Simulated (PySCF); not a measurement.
**C₆H₁₁FSSi (SMILES CSC[SiH2]C1=CC[C@H]1F): density, localisation and related maps**

The calculation's input:

```
{"job": {"kind": "nmr", "xc": "PBE0", "basis": "pcSseg-1"}, "charge": 0, "multiplicity": 1}
C      3.756443     0.494124    -0.775129
S      3.253669    -0.474418     0.672767
C      1.536476    -0.883508     0.222298
Si     0.408791     0.649210     0.113520
C     -1.346629     0.012127     0.035037
C     -1.991830    -1.152718     0.180986
C     -3.370479    -0.577267     0.039230
C     -2.638881     0.763411    -0.206240
F     -2.930967     1.762250     0.688434
H      4.831186     0.625883    -0.702607
H      3.260833     1.460270    -0.768055
H      3.510355    -0.057165    -1.678152
H      1.571654    -1.456844    -0.703717
H      1.207969    -1.553296     1.014820
H      0.677756     1.393736    -1.127155
H      0.618177     1.500051     1.285282
H     -1.665665    -2.165533     0.331399
H     -3.959235    -0.576540     0.955130
H     -3.978544    -0.947363    -0.785796
H     -2.756229     1.194270    -1.204787
```

Command:

```sh
OMP_NUM_THREADS=1 python probes_run.py task.json out
```

Geometry: GFN2-xTB.

All numbers below come from PySCF 2.14.0, PBE0/pcSseg-1, SCF density, gas phase, non-relativistic.

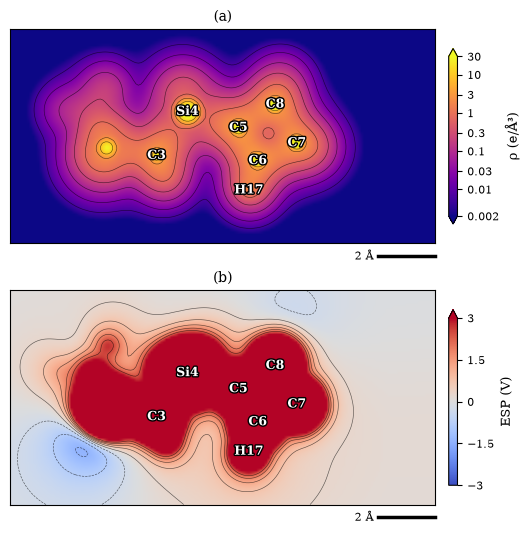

Figure 1. (a) electron density; (b) molecular electrostatic potential on the plane of atoms C5, C8 and C7.

> Interpret the plot.

- Atoms in the plane: C, Si and H.
- C–C (1.34 Å): ρ at the midpoint is about 2.3 e/Å³.
- C–Si (1.87 Å): ρ at the midpoint is about 0.94 e/Å³.
- C–H (1.07 Å): ρ is about 2.1 e/Å³ halfway.
- C–C (1.50 Å): ρ is about 1.7 e/Å³ halfway.
- C–C (1.55 Å): the density is about 1.6 e/Å³ at the midpoint.
- In this plane, outside the dense part of the molecule, the potential is most negative (−1.4 V) near S2, which lies off the plane.

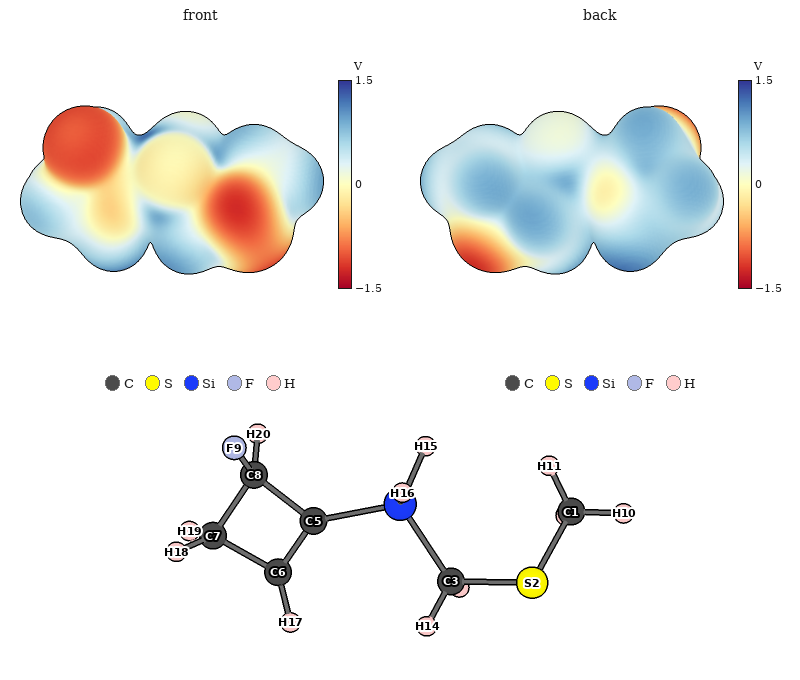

Figure 2. The molecular electrostatic potential painted on the density surface at 0.002 e/bohr³, seen from the front and from behind; the colour scale runs from red (negative) to blue (positive). The bare structure is drawn below in the same view.

> Describe the electrostatic potential map.

The most negative region (about −1.2 V) lies over S2, the most positive (about +1.1 V) over Si4 and H17.

> What dipole moment does the calculation give?

Its dipole moment is 2.70 D.

The PBE0/pcSseg-1 NMR shielding run behind this (20 atoms in its input) took 54 s of wall time on one thread of Arm Neoverse V2, with a peak memory of 1 GiB. The host was shared with other jobs, which can slow a run.
